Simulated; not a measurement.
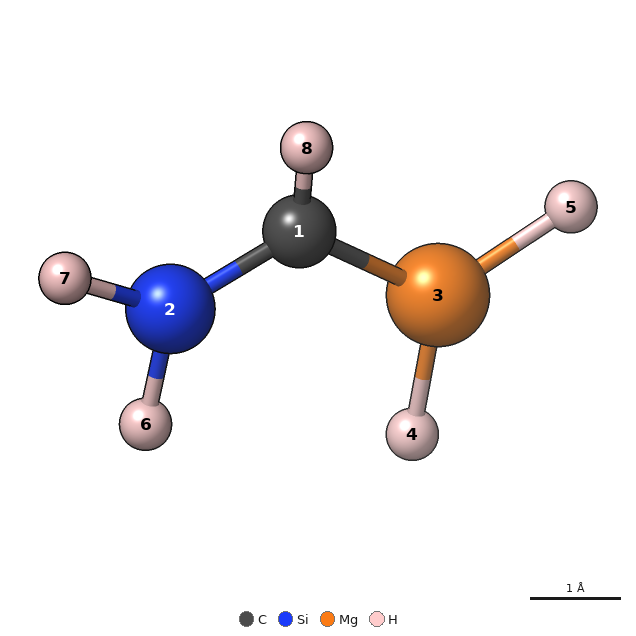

The view is orthographic, and the bar gives the scale. The species has charge −1 and is a spin singlet. The computed structure is the end point of a PBE0-D4/def2-TZVPD optimisation. No frequency run is at hand to confirm it as a minimum.

Write Cartesian coordinates in Å in the frame of the picture: x to the right, y up, z towards the viewer, origin at the mean of the atomic positions.

```xyz
8
CH5MgSi
C   -0.02   0.67   0.44
Si  -1.46  -0.20   0.67
Mg   1.53  -0.05  -0.87
H    1.25  -1.61  -1.71
H    3.03   0.94  -1.06
H   -1.74  -1.50  -0.01
H   -2.65   0.14   1.54
H    0.06   1.60   1.00
```

Cost: the PBE0-D4/def2-TZVPD run behind this (8 atoms in its input) took 32 s on 2 threads of Arm Neoverse V1. The host was shared, and the program was a development build.
